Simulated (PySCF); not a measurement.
## C₄H₉OP: NMR shielding calculation

C₄H₉OP, computed with GIAO BLYP/pcSseg-1 NMR shielding, non-relativistic, gas phase (PySCF 2.14.0).

The geometry comes from this level: GFN2-xTB. It belongs to a series of runs on one base structure; here: BLYP/pcSseg-1; grid level 3; conv 1e-11. Figures and captions count atoms from 1; the log counts them from 0 in places.

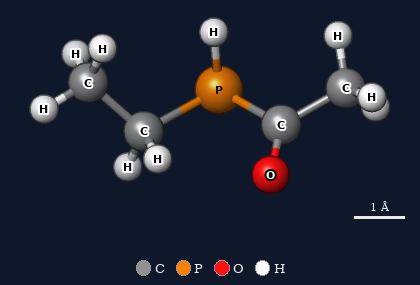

*The structure (ball-and-stick view, seen on its broad side).*

Bond lengths as drawn: C–C 1.50 to 1.52 Å, C–H 1.09 Å, C–O 1.20 Å, C–P 1.86 Å and H–P 1.40 Å.

### Input
```
{"job": {"kind": "nmr", "xc": "BLYP", "basis": "pcSseg-1", "pop": true, "grid": 3, "scf": {"conv": 1e-11}}, "charge": 0, "multiplicity": 1}
C      2.430587    -0.515839     0.026988
C      1.381293     0.137341    -0.863252
P     -0.236809    -0.777735    -0.828452
C     -1.374981     0.642875    -0.442976
C     -2.736780     0.227473     0.034733
O     -1.046634     1.784341    -0.638989
H      3.379112     0.009748    -0.065829
H      2.585097    -1.556277    -0.254970
H      2.122845    -0.485894     1.071124
H      1.191955     1.172217    -0.563230
H      1.726781     0.148739    -1.901053
H     -0.195499    -1.151960     0.518585
H     -2.682687    -0.685713     0.623028
H     -3.346147     0.030158    -0.847448
H     -3.202548     1.028516     0.604175
```

The first line tells a small driver script what to run in PySCF; the rest is the geometry in Å.

Run on 1 CPU thread, shared host.

Command:
```bash
OMP_NUM_THREADS=1 python <driver script> task.json out
```

### What the program printed
```
final grid: 178008 points
cycle   1  E = -574.0687729367  dE =  5.117e-01  |g| = 9.853e-01  |ddm| = 3.423e+00
cycle   2  E = -572.2401260150  dE =  1.829e+00  |g| = 2.868e+00  |ddm| = 5.061e+00
cycle   3  E = -574.1997889248  dE = -1.960e+00  |g| = 5.137e-01  |ddm| = 4.811e+00
cycle   4  E = -574.2622079461  dE = -6.242e-02  |g| = 2.044e-01  |ddm| = 7.351e-01
cycle   5  E = -574.2703910948  dE = -8.183e-03  |g| = 7.034e-02  |ddm| = 2.069e-01
cycle   6  E = -574.2716452905  dE = -1.254e-03  |g| = 2.398e-02  |ddm| = 1.023e-01
cycle   7  E = -574.2718002758  dE = -1.550e-04  |g| = 7.218e-03  |ddm| = 3.469e-02
cycle   8  E = -574.2718113313  dE = -1.106e-05  |g| = 2.007e-03  |ddm| = 8.940e-03
cycle   9  E = -574.2718122250  dE = -8.937e-07  |g| = 8.275e-04  |ddm| = 3.093e-03
cycle  10  E = -574.2718123659  dE = -1.409e-07  |g| = 2.969e-04  |ddm| = 9.633e-04
cycle  11  E = -574.2718123892  dE = -2.327e-08  |g| = 7.205e-05  |ddm| = 4.966e-04
cycle  12  E = -574.2718123909  dE = -1.727e-09  |g| = 1.294e-05  |ddm| = 1.497e-04
cycle  13  E = -574.2718123909  dE = -1.114e-11  |g| = 1.210e-05  |ddm| = 3.450e-05
cycle  14  E = -574.2718123910  dE = -3.865e-11  |g| = 2.165e-06  |ddm| = 1.480e-05
cycle  15  E = -574.2718123910  dE = -4.320e-12  |g| = 9.303e-07  |ddm| = 3.020e-06
converged SCF energy = -574.2718123910

GIAO shielding tensors (ppm)
atom      isotropic    diamagn.    paramagn.     s11        s22        s33       span
  0 C      161.067     245.595     -84.528    140.310    164.402    178.487     38.177
  1 C      157.739     252.696     -94.957    141.613    161.259    170.346     28.733
  2 P      329.291     969.874    -640.583    240.612    261.006    486.256    245.645
  3 C      -48.891     255.039    -303.931   -139.975    -89.667     82.968    222.943
  4 C      143.444     251.572    -108.128    120.877    125.656    183.798     62.922
  5 O     -372.077     403.884    -775.961  -1038.187   -410.484    332.439   1370.626
  6 H       30.274      28.054       2.220     25.407     27.689     37.727     12.321
  7 H       30.493      29.555       0.937     26.268     29.080     36.131      9.863
  8 H       31.028      31.584      -0.556     27.048     29.788     36.247      9.199
  9 H       29.375      33.773      -4.398     25.502     28.186     34.436      8.934
 10 H       30.226      31.191      -0.965     25.918     28.631     36.128     10.210
 11 H       28.417      33.859      -5.442     23.801     30.038     31.412      7.611
 12 H       29.234      31.435      -2.201     26.156     30.223     31.323      5.166
 13 H       29.395      27.887       1.508     26.772     28.119     33.296      6.524
 14 H       29.791      28.782       1.009     26.920     27.750     34.703      7.782
```

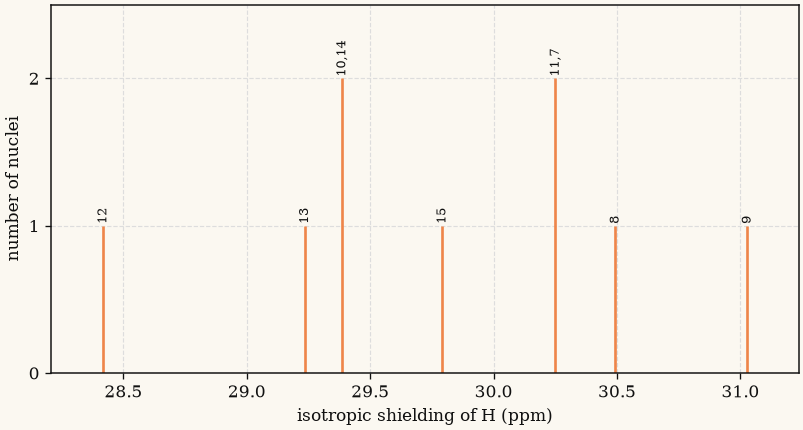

*Isotropic shieldings of the hydrogen nuclei in this fixed geometry, labelled by atom number; shielding grows to the right, so chemical shift grows to the left.*

The least shielded is H12 (28.4 ppm), the most shielded H9 (31.0 ppm).

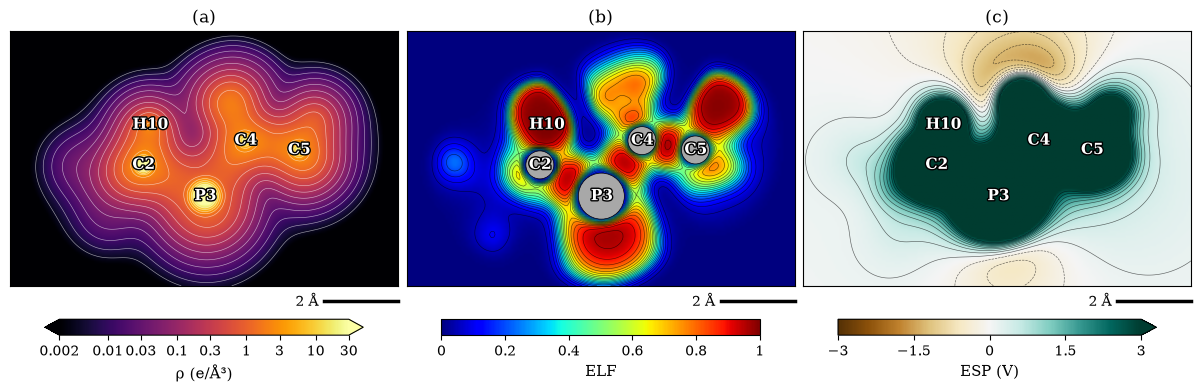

*(a) total electron density; (b) electron localisation function; (c) electrostatic potential on the plane of atoms P3, C2 and H10. Grey discs, where drawn, cover atomic cores.*

The section cuts through C, P and H sites.

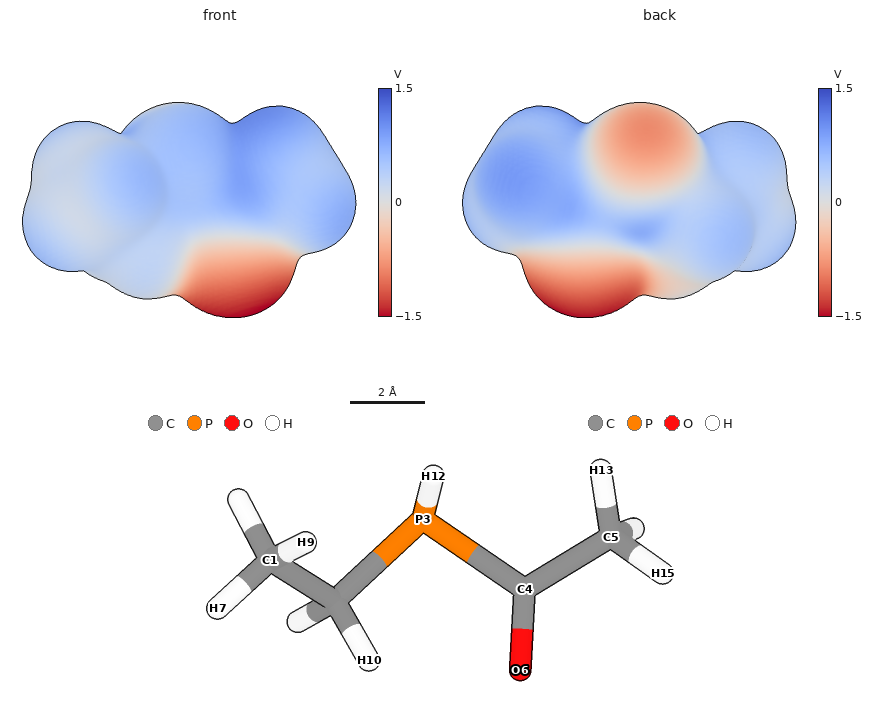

*The molecular electrostatic potential painted on the density surface at 0.002 e/bohr³, seen at a tilt and from behind; red is negative and blue positive. The bare structure is drawn below in the same view.*

Its dipole moment is 1.65 D.

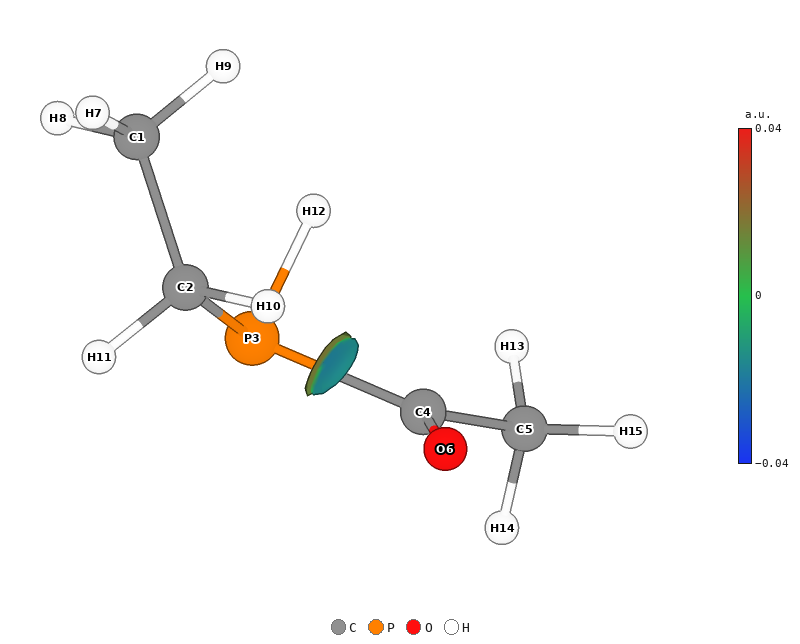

*Non-covalent interaction (NCI) plot: the surface where the reduced density gradient is 0.4, for densities under 0.05 a.u., coloured by sign(λ₂)ρ; seen at an oblique angle.*

### Results in brief

```tsv
quantity	value
outcome	converged
total energy	−574.271812 hartree
HOMO	−5.35 eV
LUMO	−1.64 eV
dipole moment	1.65 D
isotropic shielding, C	−48.9 to 161.1 ppm
isotropic shielding, P	329.3 ppm
isotropic shielding, O	−372.1 ppm
isotropic shielding, H	28.4 to 31.0 ppm
wall time	33 s
peak memory	0.63 GiB
```

### Notes

Settings chosen away from the usual ones: BLYP/pcSseg-1; grid level 3; conv 1e-11.

Hardware used: one thread of Arm Neoverse V2. The machine was shared with other jobs.
